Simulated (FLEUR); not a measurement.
# Magnetic order in a calculation of GaFe₃

GaFe₃ (space group P4/mmm, No. 123). Collinear spins, PBE in FLEUR. Arrows show the moments; their direction in space is only a way to draw them. Other atoms are drawn small. Thin lines mark a cell that repeats in the calculation.

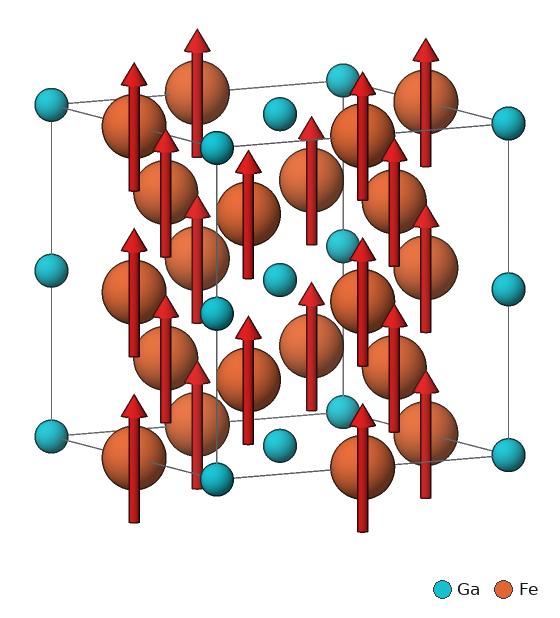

The Fe atoms carry 2.35 to 2.60 μB each, as FLEUR attributes them to the atoms. Weaker moments, up to 0.11 μB on Ga, have no arrow. All Fe moments point the same way: the order is ferromagnetic. Whether this order is the lowest in energy takes runs of other orders to tell.

Cost of the run (FLEUR, SCF, PBE, LAPW, spin-polarised, GaFe3, 16 atoms, k-mesh 7×7×7): 11 min of wall time on 4 MPI ranks of Arm Neoverse V2, shared host.
